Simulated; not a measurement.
## Run report: GaO, single-point calculation

The run: single-point calculation of GaO (8 atoms in the cell). Method and program: DFT, PBEsol, plane waves, PAW, no spin polarisation.

Some settings of this run were made unusual or wrong on purpose.

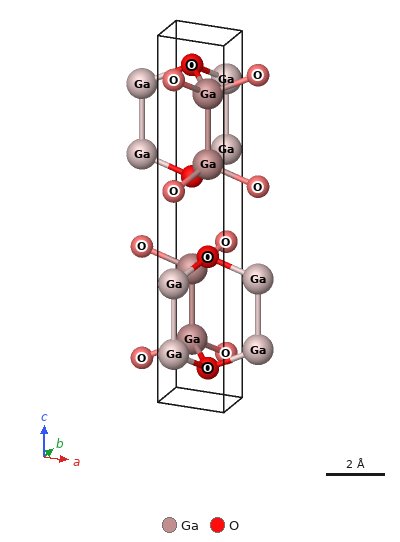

**Figure 1.** The input geometry (ball-and-stick view of the cell of the calculation, seen slightly off an axis; neighbours outside the cell are drawn fainter). An atom can appear more than once, as a periodic image. Near neighbours in the periodic cell (some may lie outside the picture): Ga has 1 Ga at 2.48 Å and 3 O at 1.91 Å; O has 3 Ga at 1.91 Å.

## Outcome

```csv
quantity,value
outcome,converged
space group (tolerance 0.01 Å),P6₃/mmc (194)
electrons treated,76
free energy,−17217.9062 eV
Fermi energy,7.915 eV
gap on the k-point mesh,1.10 eV
pressure,−0.03 GPa
largest force (length of the vector),0.001 eV/Å
hardware,"4 threads of Intel Xeon @ 2.50GHz (Skylake/Cascade Lake), 189 GiB of memory available, shared host"
wall time,39 s (CPU time 2.4 min)
peak memory,0.81 GiB
```

## Notes

A setting was made wrong on purpose: mixing far too weak (`scf.mixing`). The run converged; whether the setting changed the result can't be told without a sound run beside it.

## Input file
```yaml
crystal:
  lattice:
    - [3.0699135487, 0.0, 0.0]
    - [-1.5349567743, 2.6586231206, 0.0]
    - [0.0, 0.0, 12.8821366069]
  atoms:
    - { symbol: Ga, position: [0.3333333333, 0.6666666667, 0.1539264505] }
    - { symbol: Ga, position: [0.6666666667, 0.3333333333, 0.6539264505] }
    - { symbol: Ga, position: [0.3333333333, 0.6666666667, 0.3460735495] }
    - { symbol: Ga, position: [0.6666666667, 0.3333333333, 0.8460735495] }
    - { symbol: O, position: [0.3333333333, 0.6666666667, 0.5980697903] }
    - { symbol: O, position: [0.6666666667, 0.3333333333, 0.0980697903] }
    - { symbol: O, position: [0.3333333333, 0.6666666667, 0.9019302097] }
    - { symbol: O, position: [0.6666666667, 0.3333333333, 0.4019302097] }
basis:
  ecutwfc: 420
kpoints:
  mp_grid: { grid: [12, 12, 2] }
hamiltonian:
  xc: pbesol
scf:
  occupations: { method: gaussian, width: 0.02 }
  mixing: { algorithm: anderson, beta: 0.005, ndim: 1 }
  max_iter: 100
output:
  forces: true
  eigenvalues: true
  stress: true
```

Launched with:
```bash
dft run input.yaml --threads 4 --pin off --max-ram 12288MiB --backend cpu --events-out ev --progress --plain --runs-dir out
```

## The program's output
```
Engine: dft, x86_64-unknown-linux-gnu
Pseudopotentials: kind: paw
Pseudopotential: Ga, paw, valence charge 13, recommended cutoff 420 eV (normal), Ga.paw
Pseudopotential: O, paw, valence charge 6, recommended cutoff 420 eV (normal), O.paw
Functional definition: PBEsol
  exchange = pbesol_x
  correlation = pbesol_c
Crystal: 8 atoms, lattice volume = 105.141 Å³
Basis set: ecut = 420 eV, 2047 PW (Γ), exchange–correlation on 48×48×180 points (8 copies of the dense FFT grid, shifted against one another)
Bands: 46, of which v1, the nominal top of the filled ones, is band 38 counted from 1 (37 counted from 0)
Symmetry: 24 space group operations
Space group: P63/mmc (ITA 194), of the structure as read, at distance tolerance 4.7e-5 Å
k-points: 38 of 288
Non-local potential: Ga, projectors of the file, l = 0: 2, l = 1: 2, l = 2: 3, l = 3: 1
Non-local potential: O, projectors of the file, l = 0: 2, l = 1: 2, l = 2: 1
PAW form: soft (Blöchl's): semilocal exchange-correlation on the pseudo side does not see the compensation charge
PAW frozen core: Ga, regenerated for the run's functional, and the local potential with it (the file was generated under x = pbe(κ = 0.804, μ = 0.2195149727645171), c = pbe(β = 0.06672455060314922))
PAW frozen core: O, regenerated for the run's functional, and the local potential with it (the file was generated under x = pbe(κ = 0.804, μ = 0.2195149727645171), c = pbe(β = 0.06672455060314922))
PAW one-centre angular grid: Ga, 590 points (default); XC on 64 Gauss nodes
PAW one-centre angular grid: O, 110 points (default); XC on 64 Gauss nodes
Initial density: superposition of atomic densities (neutral atoms: chi_scale 0, normalization atom), corrected by the library's trained network
Initial wavefunctions: pseudopotential atomic-orbital guess
Functional: x = pbesol(κ = 0.804, μ = 0.12345679012345678), c = pbesol(β = 0.046)
SCF iter   1: F=—  HF=-17218.019359 eV  |F-HF|=—  |Δ(HF+E_count)|=         —  Δρ=2.07e-2  dr2=4.94e-1  ethr=1.77e-3  ⟨swp⟩=6.4  Hψ=6347  notcnv=0  defer=1
preconditioner: auto → Resta (q_TF=auto, 2.585 Å⁻¹)  ε∞=4.7  [insulator: Δε(μ)=0.922 eV  Ē_g=16.498 eV  σ=0.020 eV  W_gap=1.00  n_scr=40 (ndim 1)  ℏωp=31.6 eV  f_vac=0.055  D(μ)=0.00/eV (n_scr^D=0)  ε∞_Penn≈4.7]
SCF iter   2: F=—  HF=-17218.017093 eV  |F-HF|=—  |Δ(HF+E_count)|=   2.27e-3  Δρ=2.05e-2  dr2=4.84e-1  ethr=6.49e-4  ⟨swp⟩=1.0  Hψ=2052  notcnv=0  defer=18
SCF iter   3: F=—  HF=-17218.014682 eV  |F-HF|=—  |Δ(HF+E_count)|=   2.41e-3  Δρ=2.03e-2  dr2=4.74e-1  ethr=6.37e-4  ⟨swp⟩=1.0  Hψ=1616  notcnv=0
automatic band count: iteration 3 solves 44 bands in place of 46: the levels show a gap, and the empty bands left out lie too high to hold charge; the band table lists the bands solved (type scf.n_extra_bands for more)
SCF iter   4: F=—  HF=-17218.012325 eV  |F-HF|=—  |Δ(HF+E_count)|=   2.36e-3  Δρ=2.00e-2  dr2=4.64e-1  ethr=6.24e-4  ⟨swp⟩=1.0  Hψ=1616  notcnv=0
SCF iter   5: F=—  HF=-17218.010024 eV  |F-HF|=—  |Δ(HF+E_count)|=   2.30e-3  Δρ=1.98e-2  dr2=4.54e-1  ethr=6.10e-4  ⟨swp⟩=1.0  Hψ=1616  notcnv=0
SCF iter   6: F=—  HF=-17218.007774 eV  |F-HF|=—  |Δ(HF+E_count)|=   2.25e-3  Δρ=1.96e-2  dr2=4.44e-1  ethr=5.97e-4  ⟨swp⟩=1.0  Hψ=1616  notcnv=0
SCF iter   7: F=—  HF=-17218.005576 eV  |F-HF|=—  |Δ(HF+E_count)|=   2.20e-3  Δρ=1.93e-2  dr2=4.34e-1  ethr=5.84e-4  ⟨swp⟩=1.0  Hψ=1616  notcnv=0
SCF iter   8: F=—  HF=-17218.003427 eV  |F-HF|=—  |Δ(HF+E_count)|=   2.15e-3  Δρ=1.91e-2  dr2=4.25e-1  ethr=5.71e-4  ⟨swp⟩=1.0  Hψ=1616  notcnv=0
SCF iter   9: F=—  HF=-17218.001328 eV  |F-HF|=—  |Δ(HF+E_count)|=   2.10e-3  Δρ=1.89e-2  dr2=4.16e-1  ethr=5.59e-4  ⟨swp⟩=1.0  Hψ=1616  notcnv=0
SCF iter  10: F=—  HF=-17217.999276 eV  |F-HF|=—  |Δ(HF+E_count)|=   2.05e-3  Δρ=1.87e-2  dr2=4.07e-1  ethr=5.47e-4  ⟨swp⟩=1.0  Hψ=1616  notcnv=0
SCF iter  11: F=—  HF=-17217.997269 eV  |F-HF|=—  |Δ(HF+E_count)|=   2.01e-3  Δρ=1.84e-2  dr2=3.98e-1  ethr=5.35e-4  ⟨swp⟩=1.0  Hψ=1616  notcnv=0
SCF iter  12: F=—  HF=-17217.995309 eV  |F-HF|=—  |Δ(HF+E_count)|=   1.96e-3  Δρ=1.82e-2  dr2=3.89e-1  ethr=5.23e-4  ⟨swp⟩=1.0  Hψ=1616  notcnv=0
SCF iter  13: F=—  HF=-17217.993394 eV  |F-HF|=—  |Δ(HF+E_count)|=   1.92e-3  Δρ=1.80e-2  dr2=3.81e-1  ethr=5.12e-4  ⟨swp⟩=1.0  Hψ=1616  notcnv=0
SCF iter  14: F=—  HF=-17217.991520 eV  |F-HF|=—  |Δ(HF+E_count)|=   1.87e-3  Δρ=1.78e-2  dr2=3.73e-1  ethr=5.01e-4  ⟨swp⟩=1.0  Hψ=1616  notcnv=0
SCF iter  15: F=—  HF=-17217.989690 eV  |F-HF|=—  |Δ(HF+E_count)|=   1.83e-3  Δρ=1.76e-2  dr2=3.65e-1  ethr=4.90e-4  ⟨swp⟩=1.0  Hψ=1616  notcnv=0
SCF iter  16: F=—  HF=-17217.987902 eV  |F-HF|=—  |Δ(HF+E_count)|=   1.79e-3  Δρ=1.74e-2  dr2=3.57e-1  ethr=4.80e-4  ⟨swp⟩=1.0  Hψ=1616  notcnv=0
SCF iter  17: F=—  HF=-17217.986154 eV  |F-HF|=—  |Δ(HF+E_count)|=   1.75e-3  Δρ=1.72e-2  dr2=3.49e-1  ethr=4.69e-4  ⟨swp⟩=1.0  Hψ=1616  notcnv=0
SCF iter  18: F=—  HF=-17217.984445 eV  |F-HF|=—  |Δ(HF+E_count)|=   1.71e-3  Δρ=1.70e-2  dr2=3.42e-1  ethr=4.59e-4  ⟨swp⟩=1.0  Hψ=1616  notcnv=0
SCF iter  19: F=—  HF=-17217.982774 eV  |F-HF|=—  |Δ(HF+E_count)|=   1.67e-3  Δρ=1.68e-2  dr2=3.34e-1  ethr=4.49e-4  ⟨swp⟩=1.0  Hψ=1616  notcnv=0
SCF iter  20: F=—  HF=-17217.981141 eV  |F-HF|=—  |Δ(HF+E_count)|=   1.63e-3  Δρ=1.66e-2  dr2=3.27e-1  ethr=4.40e-4  ⟨swp⟩=1.0  Hψ=1616  notcnv=0
SCF iter  21: F=—  HF=-17217.979544 eV  |F-HF|=—  |Δ(HF+E_count)|=   1.60e-3  Δρ=1.64e-2  dr2=3.20e-1  ethr=4.30e-4  ⟨swp⟩=1.0  Hψ=1616  notcnv=0
SCF iter  22: F=—  HF=-17217.977983 eV  |F-HF|=—  |Δ(HF+E_count)|=   1.56e-3  Δρ=1.62e-2  dr2=3.13e-1  ethr=4.21e-4  ⟨swp⟩=1.0  Hψ=1616  notcnv=0
SCF iter  23: F=—  HF=-17217.976456 eV  |F-HF|=—  |Δ(HF+E_count)|=   1.53e-3  Δρ=1.60e-2  dr2=3.07e-1  ethr=4.12e-4  ⟨swp⟩=1.0  Hψ=1616  notcnv=0
SCF iter  24: F=—  HF=-17217.974965 eV  |F-HF|=—  |Δ(HF+E_count)|=   1.49e-3  Δρ=1.58e-2  dr2=3.00e-1  ethr=4.03e-4  ⟨swp⟩=1.0  Hψ=1616  notcnv=0
SCF iter  25: F=—  HF=-17217.973507 eV  |F-HF|=—  |Δ(HF+E_count)|=   1.46e-3  Δρ=1.56e-2  dr2=2.94e-1  ethr=3.95e-4  ⟨swp⟩=1.0  Hψ=1616  notcnv=0
SCF iter  26: F=—  HF=-17217.972081 eV  |F-HF|=—  |Δ(HF+E_count)|=   1.43e-3  Δρ=1.54e-2  dr2=2.87e-1  ethr=3.86e-4  ⟨swp⟩=1.0  Hψ=1616  notcnv=0
SCF iter  27: F=—  HF=-17217.970688 eV  |F-HF|=—  |Δ(HF+E_count)|=   1.39e-3  Δρ=1.52e-2  dr2=2.81e-1  ethr=3.78e-4  ⟨swp⟩=1.0  Hψ=1616  notcnv=0
SCF iter  28: F=—  HF=-17217.969326 eV  |F-HF|=—  |Δ(HF+E_count)|=   1.36e-3  Δρ=1.51e-2  dr2=2.75e-1  ethr=3.70e-4  ⟨swp⟩=1.0  Hψ=1616  notcnv=0
SCF iter  29: F=—  HF=-17217.967994 eV  |F-HF|=—  |Δ(HF+E_count)|=   1.33e-3  Δρ=1.49e-2  dr2=2.70e-1  ethr=3.62e-4  ⟨swp⟩=1.0  Hψ=1616  notcnv=0
SCF iter  30: F=—  HF=-17217.966692 eV  |F-HF|=—  |Δ(HF+E_count)|=   1.30e-3  Δρ=1.47e-2  dr2=2.64e-1  ethr=3.55e-4  ⟨swp⟩=1.0  Hψ=1616  notcnv=0
SCF iter  31: F=—  HF=-17217.965391 eV  |F-HF|=—  |Δ(HF+E_count)|=   1.30e-3  Δρ=1.45e-2  dr2=2.58e-1  ethr=1.32e-6  ⟨swp⟩=6.1  Hψ=7865  notcnv=0
Mixer restart at iter 31: flushing history
automatic band count: iteration 31 solves 46 bands in place of 44: the mixing has stalled, and the SCF is to minimise its free energy, so it keeps every band
iteration 31: the SCF's residuals had fallen too slowly under its mixing. It goes on by minimising its free energy, and can end on another state than longer mixing would; under `scf.algorithm: density_mixing` no SCF does so, but by `scf.convergence.dm_fallback`
SCF iter  32: F=—  HF=-17217.936921 eV  |F-HF|=—  |Δ(HF+E_count)|=   2.85e-2  Δρ=1.21e-2  dr2=1.21e-1  ethr=1.32e-6  ⟨swp⟩=5.6  Hψ=12665  notcnv=0
SCF iter  33: F=—  HF=-17217.906847 eV  |F-HF|=—  |Δ(HF+E_count)|=   3.01e-2  Δρ=9.41e-4  dr2=1.32e-3  ethr=1.32e-6  ⟨swp⟩=5.7  Hψ=9475  notcnv=0
SCF iter  34: F=—  HF=-17217.906237 eV  |F-HF|=—  |Δ(HF+E_count)|=   6.10e-4  Δρ=6.50e-5  dr2=2.22e-6  ethr=1.32e-6  ⟨swp⟩=4.7  Hψ=6212  notcnv=0
SCF iter  35: F=—  HF=-17217.906236 eV  |F-HF|=—  |Δ(HF+E_count)|=   8.09e-7  Δρ=8.00e-6  dr2=4.26e-8  ethr=1.32e-10  ⟨swp⟩=3.8  Hψ=7564  notcnv=0
SCF iter  36: F=-17217.906236 eV  HF=-17217.906236 eV  |F-HF|=6.12e-9  |Δ(HF+E_count)|=   1.72e-8  Δρ=2.42e-6  dr2=3.59e-9  ethr=5.60e-11  ⟨swp⟩=2.0  Hψ=6168  notcnv=0
SCF iter  37: F=-17217.906236 eV  HF=-17217.906236 eV  |F-HF|=6.12e-9  |Δ(HF+E_count)|=  1.82e-11  Δρ=2.42e-6  dr2=3.60e-9  ethr=4.73e-12  ⟨swp⟩=2.0  Hψ=6122  notcnv=0
SCF 1 converged in 37 iterations: F = -17217.906236 eV  dr2 = 3.60e-9
  greatest PAW one-centre occupation: 0.996 electrons in one spin orbital (limit 2), on the Ga atom at site 2 (counted from 0), in its partial waves of l = 2
```

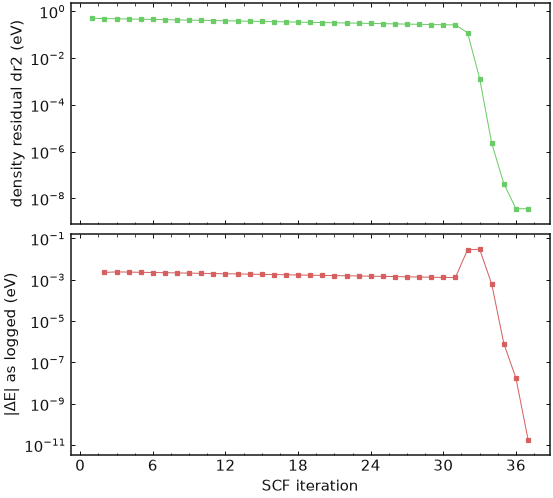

**Figure 2.** Convergence of the self-consistent field: density residual dr2 and size of the energy change against the SCF iteration. The residual lingers near 0.4 from about step 1 to 31 before it falls again.

```
SCF converged after 37 iterations
Free energy (F): -17217.906236 eV
Harris-Foulkes:  -17217.906236 eV  (|F-HF|=6.12e-9)
Internal energy: -17217.906236 eV  (E = F + TS)
E sigma→0 (E₀):  -17217.906236 eV
Fermi energy:    7.915393 eV
--- Per-component energies (eV) ---
  E_band       = -232.376304
  E_kinetic    = 1160.985159
  E_local      = -9261.102803  (includes V_loc(G=0)·N_el)
  E_nonlocal   = 1911.412101
  E_hartree    = 4185.434541
  E_xc         = -562.007852
  E_vxc        = -602.404721  (∫ρ·V_xc dr)
  E_paw        = -8421.735665  (= ΣΔE_a)
  E_vpaw       = -1812.149520  (= ΣTr[D̂ρ^β])
  E_aug_tail   = 0.009192  (compensation charges beyond the density's cutoff)
  E_ewald      = -6234.493973
  E_core_change = 3.593063  (= ΣΔE_core)
  E_smearing   = -0.000000  (= −TS)
  E_closure    = 0.000000  (closes the sum)
  Σ components = -17217.906236   (vs F -17217.906236, Δ=0.00e0)
--- Forces (eV/Å), atoms counted from 1 ---
  atom   1  Ga     0.00000000     0.00000000     0.00064714
  atom   2  Ga    -0.00000000     0.00000000     0.00064714
  atom   3  Ga     0.00000000     0.00000000    -0.00064714
  atom   4  Ga    -0.00000000     0.00000000    -0.00064714
  atom   5  O      0.00000000    -0.00000000    -0.00015268
  atom   6  O     -0.00000000     0.00000000    -0.00015268
  atom   7  O     -0.00000000    -0.00000000     0.00015268
  atom   8  O     -0.00000000     0.00000000     0.00015268
  max |Σ_I F_I| component: 3.93e-17 eV/Å
--- Stress (GPa, compression-positive) ---
       -0.028507       0.000000       0.000000
        0.000000      -0.028507       0.000000
        0.000000       0.000000      -0.037191
  P = ⅓ Tr σ = -0.0314 GPa (-0.314 kbar)
--- Band table (eV; the first three rows and the last of 38) ---
  k-point 0: bands = ["-11.7225", "-11.6483", "-11.5048", "-11.4258", "-6.4991", "-6.4991", "-6.4972", "-6.4972", "-6.4582", "-6.4582", "-6.4567", "-6.4567", "-6.3836", "-6.3293", "-6.1986", "-6.1986", "-6.1980", "-6.1980", "-6.0556", "-6.0556", "-6.0545", "-6.0545", "-5.9965", "-5.9191", "0.2933", "0.6168", "3.2654", "4.2134", "5.0695", "5.0695", "5.1107", "5.1107", "5.1731", "5.1731", "5.2136", "5.2136", "5.8705", "7.3480", "8.4665", "9.6487", "11.8588", "12.0988", "16.4776", "16.9268", "17.6851", "17.6851"]
  k-point 1: bands = ["-11.6919", "-11.6919", "-11.4588", "-11.4588", "-6.4981", "-6.4981", "-6.4981", "-6.4981", "-6.4575", "-6.4575", "-6.4575", "-6.4575", "-6.3589", "-6.3589", "-6.1983", "-6.1983", "-6.1983", "-6.1983", "-6.0550", "-6.0550", "-6.0550", "-6.0550", "-5.9554", "-5.9554", "0.4428", "0.4428", "3.6832", "3.6832", "5.0865", "5.0865", "5.0865", "5.0865", "5.1973", "5.1973", "5.1973", "5.1973", "6.5593", "6.5593", "9.1601", "9.1601", "11.9953", "11.9953", "16.6567", "16.6567", "17.7538", "17.7538"]
  k-point 2: bands = ["-11.6773", "-11.6064", "-11.4651", "-11.3898", "-6.4954", "-6.4946", "-6.4837", "-6.4816", "-6.4439", "-6.4428", "-6.4422", "-6.4406", "-6.3658", "-6.3129", "-6.2055", "-6.2050", "-6.1993", "-6.1986", "-6.0731", "-6.0674", "-6.0572", "-6.0560", "-5.9658", "-5.8964", "0.4001", "0.6964", "3.3228", "4.0169", "4.6274", "4.7333", "4.7781", "4.9813", "4.9877", "5.0289", "5.0961", "5.1436", "6.2009", "7.3624", "8.9379", "9.9551", "12.1201", "12.4241", "16.4842", "16.7437", "16.8496", "16.9654"]
  k-point 37: bands = ["-10.9258", "-10.9258", "-10.9030", "-10.9030", "-6.4166", "-6.4166", "-6.3422", "-6.3422", "-6.2885", "-6.2885", "-6.2540", "-6.2540", "-6.2091", "-6.2091", "-6.1674", "-6.1674", "-6.1225", "-6.1225", "-5.9503", "-5.9503", "-5.5073", "-5.5073", "-5.4131", "-5.4131", "0.6332", "0.6332", "1.1923", "1.1923", "1.9215", "1.9215", "2.4099", "2.4099", "4.5322", "4.5322", "4.9508", "4.9508", "7.2397", "7.2397", "10.9107", "10.9107", "12.9054", "12.9054", "14.0830", "14.0830", "15.1785", "15.1785"]
```
